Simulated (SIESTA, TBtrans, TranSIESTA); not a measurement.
# 5 layers of MgO(001) between Pd(100) leads: electron transport

How does 5 layers of MgO(001) between Pd(100) leads carry current as the voltage rises? The current runs along the third cell vector; the first and last atoms are layers of the leads.

Main program and level: SIESTA 5.4.2, TranSIESTA 5.4.2 and TBtrans 5.4.2; PBE, numerical atomic orbitals (DZP), PseudoDojo norm-conserving files converted to PSML; Green functions with half-infinite leads, in the first sound run; inputs show where later runs differ.

In doubt: a PseudoDojo file used here is known to give poor structures and forces, which bears on pressures, cells, forces and phonons.

### Step 1. The structure

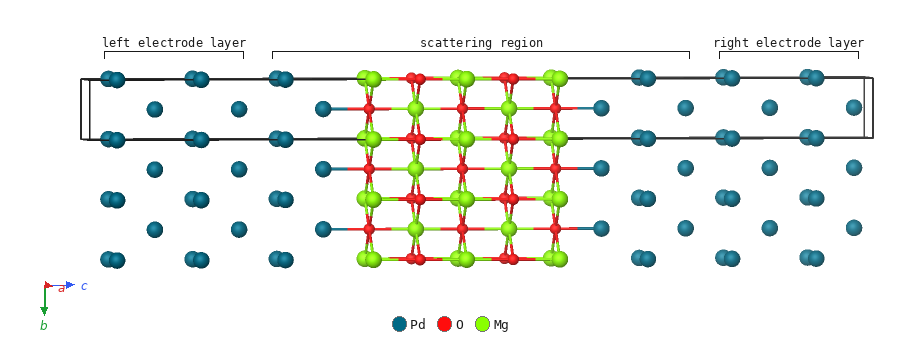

Start, viewed from the side, with the c axis across the page; palladium blue, oxygen red, magnesium green. 1×3×1 cells are drawn. Some periodic images of atoms are drawn too.

The cell holds 23 atoms: 13 Pd, 5 O and 5 Mg. Its edges and angles: a = 2.786 Å, b = 2.786 Å, c = 36.660 Å, α = 90.0°, β = 90.0°, γ = 90.0°. Regions: left electrode layer, 4 atoms (4 Pd); scattering region, 15 atoms (5 Pd, 5 O and 5 Mg); right electrode layer, 4 atoms (4 Pd). The structure's axis is c.

Structure file:

```xyz
23
Lattice="2.7860 0.0000 0.0000 0.0000 2.7860 0.0000 0.0000 0.0000 36.6600" Properties=species:S:1:pos:R:3 pbc="T T T"
Pd    0.0000    0.0000    0.9850
Pd    1.3930    1.3930    2.9550
Pd    0.0000    0.0000    4.9250
Pd    1.3930    1.3930    6.8950
Pd    0.0000    0.0000    8.8650
Pd    1.3930    1.3930   10.8350
O     1.3930    1.3930   12.9850
Mg    0.0000    0.0000   12.9850
O     0.0000    0.0000   15.1650
Mg    1.3930    1.3930   15.1650
O     1.3930    1.3930   17.3450
Mg    0.0000    0.0000   17.3450
O     0.0000    0.0000   19.5250
Mg    1.3930    1.3930   19.5250
O     1.3930    1.3930   21.7050
Mg    0.0000    0.0000   21.7050
Pd    1.3930    1.3930   23.8550
Pd    0.0000    0.0000   25.8250
Pd    1.3930    1.3930   27.7950
Pd    0.0000    0.0000   29.7650
Pd    1.3930    1.3930   31.7350
Pd    0.0000    0.0000   33.7050
Pd    1.3930    1.3930   35.6750
```

### Step 2. One principal layer of the lead

First the electrode alone: a periodic run of one principal layer, saved for the self-energies. Its Fermi level is the reference for all that follows.

The input, ELEC.fdf:

```
SystemLabel ELEC
NumberOfAtoms 4
NumberOfSpecies 3
%block ChemicalSpeciesLabel
  1 46 Pd
  2 8 O
  3 12 Mg
%endblock ChemicalSpeciesLabel
LatticeConstant 1.0 Ang
%block LatticeVectors
  2.786001 0.000000 0.000000
  0.000000 2.786001 0.000000
  0.000000 0.000000 7.880000
%endblock LatticeVectors
AtomicCoordinatesFormat Ang
%block AtomicCoordinatesAndAtomicSpecies
  0.000000 0.000000 0.985000 1
  1.393000 1.393000 2.955000 1
  0.000000 0.000000 4.925000 1
  1.393000 1.393000 6.895000 1
%endblock AtomicCoordinatesAndAtomicSpecies
XC.Functional GGA
XC.Authors PBE
PAO.BasisSize DZP
PAO.EnergyShift 0.01 Ry
PAO.SplitNorm 0.15
Mesh.Cutoff 300 Ry
ElectronicTemperature 300 K
Spin non-polarized
MaxSCFIterations 200
SCF.MustConverge true
SCF.DM.Tolerance 0.0001
SCF.H.Tolerance 0.001 eV
SCF.Mixer.Method Pulay
SCF.Mixer.Weight 0.05
SCF.Mixer.History 10
WriteMullikenPop 1
%block kgrid.MonkhorstPack
  10 0 0 0.0
  0 10 0 0.0
  0 0 12 0.0
%endblock kgrid.MonkhorstPack
Diag.ParallelOverK true
TS.HS.Save true
TS.DE.Save true
```

Launch:

```sh
$ OMP_NUM_THREADS=1 mpirun -n 4 siesta ELEC.fdf > main.lead.out
```

The log of the run:

```text
[set-up: chosen lines alone; mixer, timer, moment and ruler lines and repeats of a warning are left out throughout]
                           *  WELCOME TO SIESTA  *
reinit: Reading from file ELEC.fdf
reinit: System Label: ELEC
Semicore shell(s) with  8 electrons included in the valence for Pd
Semicore shell(s) with  8 electrons included in the valence for Mg
%block PAO.Basis                 # Define Basis set
# WARNING: This information might be incomplete!
Pd                    5                    # Species label, number of l-shells
 n=4   0   1                         # n, l, Nzeta
   2.568
   1.000
 n=5   0   2                         # n, l, Nzeta
   7.504      5.540
   1.000      1.000
 n=4   1   1                         # n, l, Nzeta
   2.914
   1.000
 n=5   1   1                         # n, l, Nzeta
   7.504
   1.000
 n=4   2   2                         # n, l, Nzeta
   4.908      3.224
   1.000      1.000
O                     2                    # Species label, number of l-shells
 n=2   0   2                         # n, l, Nzeta
   3.532      2.299
   1.000      1.000
 n=2   1   2 P   1                   # n, l, Nzeta, Polarization, NzetaPol
   4.300      2.782
   1.000      1.000
Mg                    4                    # Species label, number of l-shells
 n=2   0   1                         # n, l, Nzeta
   2.332
   1.000
 n=3   0   2                         # n, l, Nzeta
   7.124      5.248
   1.000      1.000
 n=2   1   1                         # n, l, Nzeta
   2.593
   1.000
 n=3   1   1                         # n, l, Nzeta
   7.124
   1.000
%endblock PAO.Basis
siesta: System type = bulk
initatomlists: Number of atoms, orbitals, and projectors:      4    76    72
redata: Spin configuration                          = none
redata: Mesh Cutoff                                 =   300.0000 Ry
redata: Max. number of SCF Iter                     =      200
Total number of electrons:    72.000000
siesta: k-grid: Number of k-points = 660
Attempting to read DM from file... Failed...
InitMesh: MESH = 30 x 30 x 90 = 81000
InitMesh: Mesh cutoff (required, used) =   300.000   320.466 Ry
[...]
iscf     Eharris(eV)        E_KS(eV)     FreeEng(eV)     dDmax    Ef(eV) dHmax(eV)
   scf:    1   -14725.057125   -14742.660326   -14742.678806  0.466434 -4.841971  2.662520
   scf:    2   -14743.026664   -14742.847388   -14742.866077  0.018898 -4.928689  2.325930
   scf:    3   -14743.662097   -14743.442503   -14743.462160  0.126323 -5.528713  0.020586
   scf:    4   -14743.442671   -14743.442655   -14743.462386  0.002523 -5.523329  0.028865
   scf:    5   -14743.442400   -14743.442531   -14743.462497  0.002480 -5.542450  0.002023
   scf:    6   -14743.442509   -14743.442523   -14743.462489  0.000555 -5.545752  0.008646
   scf:    7   -14743.442534   -14743.442531   -14743.462497  0.000511 -5.543014  0.001032
   scf:    8   -14743.442531   -14743.442531   -14743.462497  0.000015 -5.543115  0.000765
SCF Convergence by DM+H criterion
max |DM_out - DM_in|         :     0.0000151818
max |H_out - H_in|      (eV) :     0.0007647690
SCF cycle converged after 8 iterations
[...]
siesta: E_KS(eV) =           -14743.4425
[...]
Max    0.003963    constrained
[...]
siesta: Final energy (eV):
siesta:  Band Struct. =   -2363.093349
siesta:       Kinetic =    4937.401867
siesta:       Hartree =    2874.045468
siesta:         Edftu =       0.000000
siesta:       Eso     =       0.000000
siesta:    Ext. field =       0.000000
siesta:         Exch. =   -2170.449591
siesta:         Corr. =    -130.508241
siesta:     Bulk bias =       0.000000
siesta:   Exch.-corr. =   -2300.957832
siesta:  Ion-electron =  -11146.186154
siesta:       Ion-ion =   -9107.745880
siesta:       Ekinion =       0.000000
siesta: D3 dispersion =       0.000000
siesta:         Total =  -14743.442531
siesta:         Fermi =      -5.543115
[...]
WARNING: BASIS_ENTHALPY and BASIS_HARRIS_ENTHALPY files are deprecated. They will be removed in future releases.
[...]
Mulliken Atomic Populations:
Atom #   charge [q] valence [e]  Species
     1    -0.000000   18.000000  Pd
     2     0.000000   18.000000  Pd
     3    -0.000000   18.000000  Pd
     4     0.000000   18.000000  Pd
--------------------
 Total     0.000000
[...]
Job completed
Job completed
```

Run time: 13 s. Hardware: 4 MPI ranks of Intel Xeon Platinum 8375C at 2.90GHz (Ice Lake), shared host; peak memory 0.77 GiB.

Numbers from this step:

```yaml
free_energy: -14743.4625 eV
fermi_energy: -5.543 eV
orbitals: 76
largest_coupling_past_the_next_principal_layer: 0 eV
```

SIESTA lists orbital radii in bohr. The longest on the lead's atoms, 7.50 bohr, is 3.97 Å, so two such orbitals overlap up to 7.94 Å; the nearest atoms of layers two apart are 10.05 Å apart. The projectors of the pseudopotentials let the Hamiltonian reach a little farther than the overlap.

A principal layer may touch only the next one. The stored Hamiltonian has no element past the next layer.

(Continued in part 2 of 5.)

[Logs are printed without paths, hosts, clocks, repeated set-up lines and the standing remarks that a program may print on its own settings, such as how far it seeks lower states.]

[Hosts, paths, dates, database ids (printed as entryN), source tags and the programs' standing remarks are cut or masked in the printed files.]

[The hand estimate by Mott's formula is printed only where it lies within 25 % of the full integral.]
